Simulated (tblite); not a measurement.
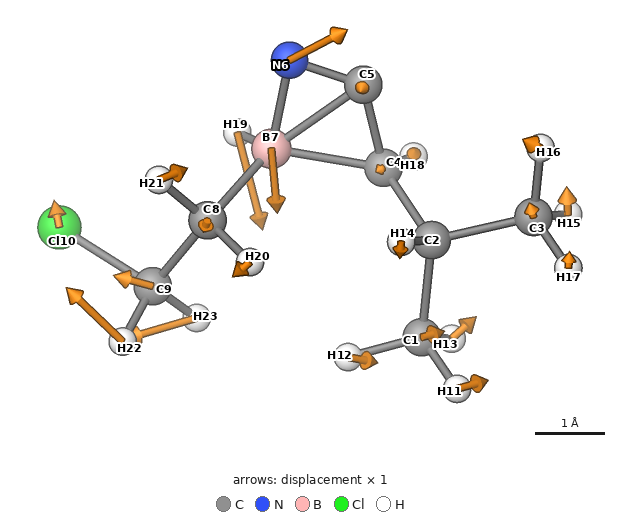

This is a relaxation of C7H13BClN. The starting structure is drawn; orange arrows show the displacements, at their true length. The two geometries are superimposed by the best rigid fit.

Style: ball-and-stick. Shown face on.

The calculation used tblite 0.8.0, GFN2-xTB geometry optimisation, gas phase. 

### Describe the change and its energy.

After 164 geometry steps the energy has fallen by 1.675 eV. The largest move after the best rigid fit is that of H19, 1.56 Å. By element the largest moves are H 1.56 Å, N 1.19 Å, B 1.06 Å, C 0.65 Å, Cl 0.43 Å. Some distances before and after: N6–B7 1.517 → 3.458 Å, C5–B7 1.726 → 2.483 Å, B7–C8 1.641 → 1.575 Å, C4–B7 1.654 → 1.598 Å. Bonds break: N6–B7 (1.52 → 3.46 Å). Bond angles that change, for instance: C4–C5–N6 122.3° → 179.2°, C5–C4–B7 67.8° → 109.5°, C8–B7–H19 111.4° → 121.7°.

Time and hardware: the GFN2-xTB geometry optimisation behind this (23 atoms in its input) took 2.9 s on one thread of Arm Neoverse N1, with a peak memory of 0.18 GiB. The host was shared, so the time is rough.
